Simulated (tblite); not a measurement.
# Run report: C7H13BSi, geometry relaxation

System: C7H13BSi.
Method: GFN2-xTB geometry optimisation, gas phase (tblite 0.8.0).

It belongs to a series of runs on one base structure; here: H on C replaced by ethynyl.

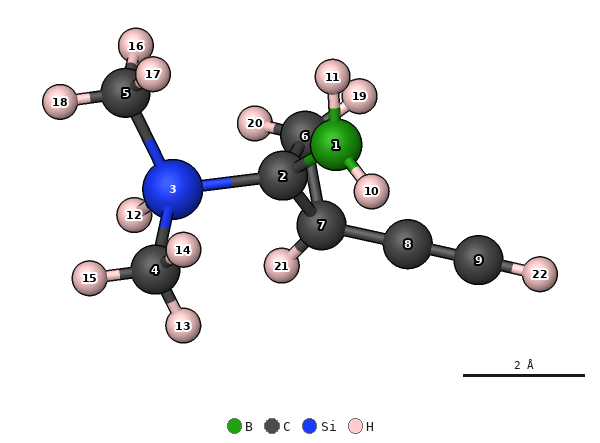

**Figure 1.** The input geometry (ball-and-stick view, seen at a tilt; atoms are numbered from 1 in the order of the input). Bond lengths as drawn: B–C 1.61 Å, B–H 1.17 to 1.18 Å, C–C 1.21 to 1.53 Å, C–H 1.05 to 1.12 Å, C–Si 1.86 to 1.88 Å and H–Si 1.47 Å.

## Summary

| quantity | value |
| --- | --- |
| outcome | converged |
| total energy | −665.5731 eV |
| hardware | 1 CPU thread, shared host |
| wall time | 1.2 s |
| peak memory | 0.18 GiB |

## Input file
```
{"job": {"kind": "relax", "xc": "GFN2-xTB", "basis": "xTB"}, "charge": 0, "multiplicity": 1}
B      0.483300    -1.726900    -0.101400
C      0.462200    -0.129800     0.078500
Si    -1.183300     0.715900     0.293200
C     -2.221900     0.456500    -1.252400
C     -2.083700     0.016600     1.780800
C      1.559600     0.393900     1.005900
C      1.599900     0.727600    -0.484100
C      2.683100     0.036700    -1.202400
C      3.564400    -0.536400    -1.801600
H      0.553900    -2.190600    -1.178300
H      0.285000    -2.430000     0.827400
H     -0.994600     2.159600     0.488300
H     -1.690500     0.862200    -2.113500
H     -2.386000    -0.638500    -1.391700
H     -3.200400     0.972200    -1.127600
H     -1.465600     0.172600     2.692800
H     -2.254700    -1.063600     1.625700
H     -3.057600     0.529300     1.897900
H      2.325600    -0.340800     1.352500
H      1.300000     1.266800     1.650300
H      1.378100     1.793400    -0.716600
H      4.332800    -1.027100    -2.324400
```

The first line tells a small driver script what to run in tblite; the rest is the geometry in Å.

Launched with:
```bash
OMP_NUM_THREADS=1 python <driver script> task.json out
```

## Output
```
step      E/eV     max force
  0    -665.16272    2.030
  1    -665.34478    1.429
  2    -665.35073    4.675
  3    -665.47405    0.637
  4    -665.49388    0.333
  5    -665.51556    0.223
  6    -665.52451    0.215
  7    -665.53360    0.218
  8    -665.53958    0.188
  9    -665.54380    0.133
 10    -665.54654    0.102
 11    -665.54877    0.114
 12    -665.55094    0.105
 13    -665.55314    0.112
 14    -665.55511    0.106
 15    -665.55665    0.079
 16    -665.55786    0.082
 17    -665.55905    0.088
 18    -665.56028    0.085
 19    -665.56139    0.085
 20    -665.56223    0.075
 21    -665.56285    0.066
 22    -665.56342    0.060
 23    -665.56398    0.047
 24    -665.56451    0.053
 25    -665.56497    0.049
 26    -665.56537    0.053
 27    -665.56572    0.040
 28    -665.56603    0.035
 29    -665.56630    0.036
 30    -665.56657    0.047
 31    -665.56683    0.039
 32    -665.56705    0.035
 33    -665.56724    0.033
 34    -665.56743    0.038
 35    -665.56764    0.042
 36    -665.56785    0.035
 37    -665.56804    0.040
 38    -665.56823    0.040
 39    -665.56851    0.056
 40    -665.56892    0.065
 41    -665.56936    0.066
 42    -665.56969    0.048
 43    -665.56991    0.053
 44    -665.57012    0.058
 45    -665.57039    0.053
 46    -665.57068    0.045
 47    -665.57088    0.024
 48    -665.57100    0.029
 49    -665.57112    0.030
 50    -665.57126    0.033
 51    -665.57139    0.025
 52    -665.57149    0.024
 53    -665.57157    0.026
 54    -665.57165    0.025
 55    -665.57174    0.025
 56    -665.57183    0.024
 57    -665.57190    0.023
 58    -665.57197    0.023
 59    -665.57203    0.023
 60    -665.57209    0.023
 61    -665.57215    0.025
 62    -665.57221    0.022
 63    -665.57226    0.019
 64    -665.57231    0.016
 65    -665.57234    0.012
 66    -665.57238    0.014
 67    -665.57241    0.015
 68    -665.57245    0.018
 69    -665.57251    0.022
 70    -665.57259    0.026
 71    -665.57270    0.032
 72    -665.57282    0.025
 73    -665.57292    0.023
 74    -665.57299    0.017
 75    -665.57304    0.020
 76    -665.57308    0.016
 77    -665.57311    0.010
 78    -665.57313    0.009
```

## Trajectory as extended XYZ (Å, eV, eV/Å), 5 of the 79 frames kept, from step=0 to step=78
```
22
Properties=species:S:1:pos:R:3:forces:R:3 step=0 energy=-665.16272
B     0.4833   -1.7269   -0.1014   -0.4140   0.9640  -0.1430
C     0.4622   -0.1298    0.0785    1.6680  -1.1130   0.3160
Si   -1.1833    0.7159    0.2932   -0.2770   0.3880  -0.1350
C    -2.2219    0.4565   -1.2524   -0.6000  -0.3580  -0.0650
C    -2.0837    0.0166    1.7808   -0.1830  -0.1470   0.6660
C     1.5596    0.3939    1.0059   -0.1140   0.3630  -0.2390
C     1.5999    0.7276   -0.4841    0.6570  -0.6710   0.2470
C     2.6831    0.0367   -1.2024   -0.3320   0.4310  -0.2920
C     3.5644   -0.5364   -1.8016   -0.9350   0.6280   0.6010
H     0.5539   -2.1906   -1.1783    0.0930   0.0180   0.1330
H     0.2850   -2.4300    0.8274    0.1180   0.2540  -0.1830
H    -0.9946    2.1596    0.4883    0.1280   0.1890   0.0390
H    -1.6905    0.8622   -2.1135   -0.3770  -0.1800  -0.0140
H    -2.3860   -0.6385   -1.3917   -0.0300   0.9680  -0.1230
H    -3.2004    0.9722   -1.1276    0.7120  -0.5120  -0.3580
H    -1.4656    0.1726    2.6928   -0.6970  -0.2700  -0.5340
H    -2.2547   -1.0636    1.6257    0.0030   0.6010   0.3430
H    -3.0576    0.5293    1.8979    0.5920  -0.4560   0.1420
H     2.3256   -0.3408    1.3525   -0.8260   0.9360  -0.0400
H     1.3000    1.2668    1.6503    0.5060  -1.0470  -0.2610
H     1.3781    1.7934   -0.7166    0.3690  -1.0040  -0.1980
H     4.3328   -1.0271   -2.3244   -0.0630   0.0190   0.0960
22
Properties=species:S:1:pos:R:3:forces:R:3 step=20 energy=-665.56223
B     0.4299   -1.6836   -0.1058    0.0110   0.0240  -0.0040
C     0.5324   -0.1643    0.1508    0.0220   0.0150  -0.0350
Si   -1.1735    0.6877    0.2807    0.0480   0.0200   0.0150
C    -2.2216    0.4407   -1.2852    0.0050  -0.0090   0.0020
C    -2.0877    0.0054    1.8013   -0.0090  -0.0080   0.0190
C     1.5901    0.4275    1.0378    0.0450   0.0200  -0.0330
C     1.6379    0.6856   -0.4461    0.0030  -0.0090  -0.0190
C     2.6662    0.0500   -1.2059   -0.0210  -0.0120   0.0070
C     3.5362   -0.5105   -1.8110   -0.0050   0.0120  -0.0030
H     0.5057   -2.1045   -1.1955   -0.0430  -0.0270   0.0040
H     0.2381   -2.4100    0.7934   -0.0150  -0.0130  -0.0190
H    -0.8954    2.1283    0.4730   -0.0300   0.0090  -0.0050
H    -1.7337    0.8377   -2.1698    0.0230  -0.0090   0.0000
H    -2.4180   -0.6127   -1.4626    0.0120  -0.0150  -0.0100
H    -3.1806    0.9407   -1.1889    0.0040   0.0070   0.0080
H    -1.5102    0.1427    2.7101    0.0180  -0.0020   0.0050
H    -2.2795   -1.0581    1.6950   -0.0020  -0.0170  -0.0030
H    -3.0439    0.4979    1.9454   -0.0130   0.0210  -0.0200
H     2.3397   -0.2431    1.4353   -0.0130   0.0280   0.0680
H     1.3549    1.2612    1.6858   -0.0020  -0.0270  -0.0010
H     1.4030    1.6891   -0.7890   -0.0160  -0.0240   0.0260
H     4.2995   -0.9884   -2.3495   -0.0230   0.0170  -0.0010
22
Properties=species:S:1:pos:R:3:forces:R:3 step=39 energy=-665.56851
B     0.3999   -1.6810   -0.1028   -0.0040  -0.0030  -0.0080
C     0.5477   -0.1696    0.1646    0.0240  -0.0070  -0.0210
Si   -1.1579    0.6810    0.2883   -0.0400  -0.0080  -0.0060
C    -2.1864    0.4218   -1.2878   -0.0110  -0.0060  -0.0170
C    -2.0841    0.0043    1.8048   -0.0120  -0.0050   0.0100
C     1.5968    0.4345    1.0504    0.0160   0.0210   0.0180
C     1.6487    0.6843   -0.4335   -0.0160  -0.0200  -0.0150
C     2.6724    0.0516   -1.1996   -0.0140  -0.0060  -0.0280
C     3.5275   -0.4945   -1.8380   -0.0080   0.0090   0.0070
H     0.4011   -2.0875   -1.2009   -0.0090  -0.0080   0.0000
H     0.2113   -2.4198    0.7873    0.0130   0.0100   0.0000
H    -0.9084    2.1266    0.4703    0.0140   0.0210   0.0060
H    -1.6858    0.8107   -2.1692    0.0180   0.0020   0.0070
H    -2.3828   -0.6319   -1.4641    0.0050  -0.0050   0.0120
H    -3.1442    0.9268   -1.2052    0.0010  -0.0060  -0.0090
H    -1.5125    0.1337    2.7189    0.0080   0.0090  -0.0110
H    -2.2882   -1.0572    1.6974   -0.0020   0.0010  -0.0100
H    -3.0353    0.5106    1.9375   -0.0030   0.0010   0.0020
H     2.3475   -0.2150    1.4772    0.0120  -0.0320  -0.0030
H     1.3395    1.2706    1.6845    0.0080   0.0390   0.0390
H     1.4039    1.6835   -0.7816    0.0020  -0.0080   0.0230
H     4.2789   -0.9641   -2.3991   -0.0020   0.0040   0.0020
22
Properties=species:S:1:pos:R:3:forces:R:3 step=58 energy=-665.57197
B     0.3756   -1.6712   -0.0877   -0.0010  -0.0080  -0.0050
C     0.5435   -0.1626    0.1830    0.0030  -0.0040  -0.0150
Si   -1.1620    0.6926    0.2952   -0.0140  -0.0170  -0.0080
C    -2.1516    0.4015   -1.3013   -0.0040   0.0010  -0.0010
C    -2.0954    0.0119    1.8058   -0.0020   0.0040  -0.0050
C     1.6092    0.4237    1.0607   -0.0010  -0.0040   0.0050
C     1.6422    0.6871   -0.4227    0.0060   0.0030   0.0050
C     2.6510    0.0625   -1.2145    0.0000  -0.0100   0.0070
C     3.5045   -0.4727   -1.8641   -0.0040   0.0030   0.0030
H     0.2971   -2.0688   -1.1865    0.0040   0.0000   0.0020
H     0.2459   -2.4178    0.8064    0.0120   0.0070   0.0000
H    -0.9119    2.1392    0.4755   -0.0010  -0.0010  -0.0010
H    -1.6227    0.7690   -2.1757    0.0060   0.0000   0.0110
H    -2.3384   -0.6575   -1.4555    0.0030   0.0010   0.0050
H    -3.1136    0.9034   -1.2636    0.0010   0.0080   0.0030
H    -1.5181    0.1305    2.7179   -0.0050   0.0020  -0.0040
H    -2.3055   -1.0476    1.6881   -0.0020   0.0070   0.0000
H    -3.0428    0.5229    1.9466   -0.0010   0.0010  -0.0010
H     2.3546   -0.2450    1.4677    0.0160   0.0010   0.0030
H     1.3754    1.2580    1.7080   -0.0010   0.0020   0.0060
H     1.4003    1.6943   -0.7481   -0.0040  -0.0010  -0.0070
H     4.2527   -0.9342   -2.4362   -0.0120   0.0050  -0.0040
22
Properties=species:S:1:pos:R:3:forces:R:3 step=78 energy=-665.57313
B     0.3955   -1.6791   -0.0800    0.0030  -0.0050   0.0000
C     0.5482   -0.1690    0.1941    0.0010  -0.0060  -0.0010
Si   -1.1603    0.6822    0.2985    0.0080   0.0020   0.0030
C    -2.1382    0.3975   -1.3056    0.0030   0.0010   0.0020
C    -2.1158    0.0205    1.8031   -0.0020  -0.0020   0.0010
C     1.6154    0.4176    1.0704   -0.0060  -0.0020   0.0030
C     1.6408    0.6900   -0.4113    0.0020   0.0000   0.0040
C     2.6420    0.0703   -1.2161   -0.0050  -0.0070   0.0000
C     3.4806   -0.4632   -1.8860   -0.0020   0.0000   0.0000
H     0.2795   -2.0731   -1.1769    0.0020   0.0070   0.0060
H     0.3221   -2.4325    0.8148    0.0000   0.0010  -0.0020
H    -0.9065    2.1288    0.4756   -0.0010   0.0050   0.0040
H    -1.5904    0.7497   -2.1744   -0.0010  -0.0020  -0.0010
H    -2.3432   -0.6587   -1.4555   -0.0020   0.0010   0.0020
H    -3.0900    0.9192   -1.2817    0.0020   0.0000  -0.0010
H    -1.5477    0.1373    2.7210    0.0040   0.0020  -0.0010
H    -2.3408   -1.0362    1.6911    0.0010  -0.0040  -0.0050
H    -3.0570    0.5463    1.9301   -0.0030   0.0010  -0.0030
H     2.3680   -0.2482    1.4698   -0.0030   0.0010  -0.0020
H     1.3795    1.2465    1.7240    0.0030   0.0030  -0.0020
H     1.3932    1.6979   -0.7305   -0.0030  -0.0040  -0.0060
H     4.2149   -0.9246   -2.4756    0.0000   0.0050   0.0000
```

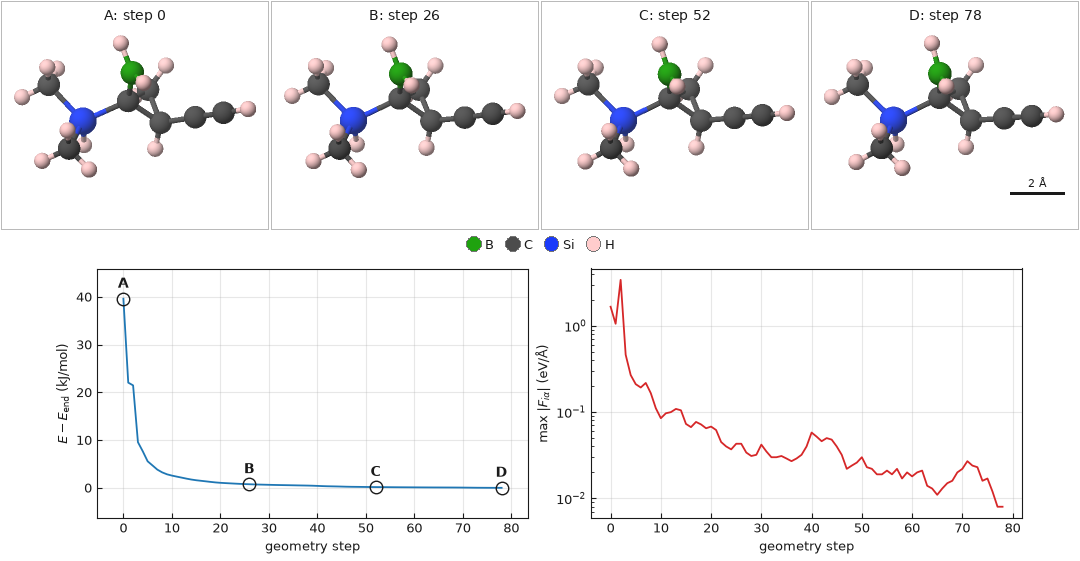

**Figure 2.** Frames of the relaxation (ball-and-stick view, seen at a tilt) above the curves, on which the letters mark them (steps are counted from 0).

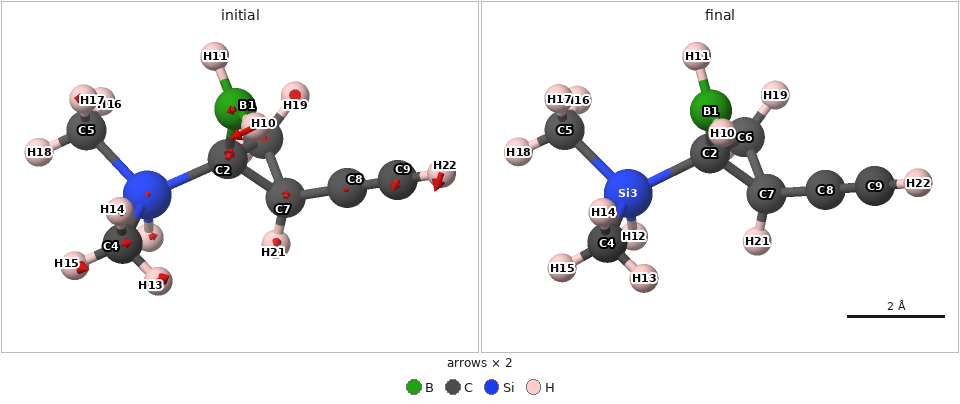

**Figure 3.** Before (left) and after (right) the relaxation, at one scale (ball-and-stick view, seen at a tilt). The red arrows give the displacements, magnified 2 times. Over 78 geometry steps the energy falls by 39.6 kJ/mol. Largest force component: 1.7 eV/Å at the start, 0.008 eV/Å at the end. The atom that moves furthest after the best rigid fit is H10 (0.30 Å). Largest moves by element: H 0.30 Å, C 0.15 Å, B 0.10 Å, Si 0.04 Å. Among the contacts that change: B1–C2 1.607 → 1.542 Å, C2–Si3 1.863 → 1.912 Å, C7–C8 1.472 → 1.426 Å, C6–H19 1.117 → 1.081 Å. Among the angles that change: B1–C2–C6 113.5° → 123.9°, B1–C2–Si3 118.4° → 110.9°, C8–C7–H21 119.6° → 113.4°. (Atoms are counted from 1 in the order of the input.)

Hardware used: one thread of Arm Neoverse N1. The machine was shared with other jobs.
